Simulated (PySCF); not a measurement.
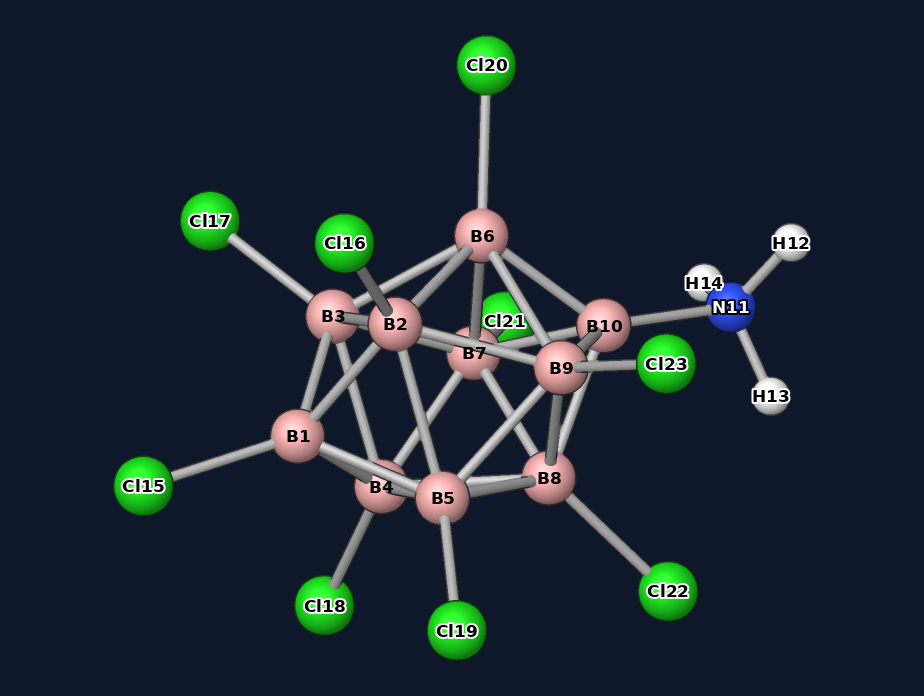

The questions are on Mulliken charges. Charge −1, singlet. The computed structure is the end point of a GFN2-xTB optimisation. No frequency run is at hand to confirm it as a minimum. Properties computed with PBE0/def2-SVP, gas phase (PySCF 2.14.0).

Which atom carries the highest charge (most positive or least negative)?

Answer. B1 (0.34 e).

And the lowest?

Answer. Cl21, Cl22 (−0.24 to −0.23 e).

Give the Mulliken charges atom by atom.

| atom | value (e) |
| --- | --- |
| B1 | 0.34 |
| B2 | −0.03 |
| B3 | 0.03 |
| B4 | 0.10 |
| B5 | 0.03 |
| B6 | 0.02 |
| B7 | −0.02 |
| B8 | −0.02 |
| B9 | 0.02 |
| B10 | −0.09 |
| N11 | 0.05 |
| H12 | 0.18 |
| H13 | 0.15 |
| H14 | 0.15 |
| Cl15 | −0.21 |
| Cl16 | −0.21 |
| Cl17 | −0.21 |
| Cl18 | −0.21 |
| Cl19 | −0.21 |
| Cl20 | −0.20 |
| Cl21 | −0.23 |
| Cl22 | −0.24 |
| Cl23 | −0.20 |

Mulliken values depend strongly on the basis set and can even reverse the polarity of a bond. The geometry is semi-empirical. Around B such bond lengths and angles can be off by a tenth of an ångström or more and by several degrees, and values that hang on the shape move with them.

Timing: the TDDFT PBE0/def2-SVP run behind this (23 atoms in its input) needed 5.4 min (wall time) on one thread of Arm Neoverse N1, with a peak memory of 0.69 GiB. The host was shared with other jobs, which can slow a run.
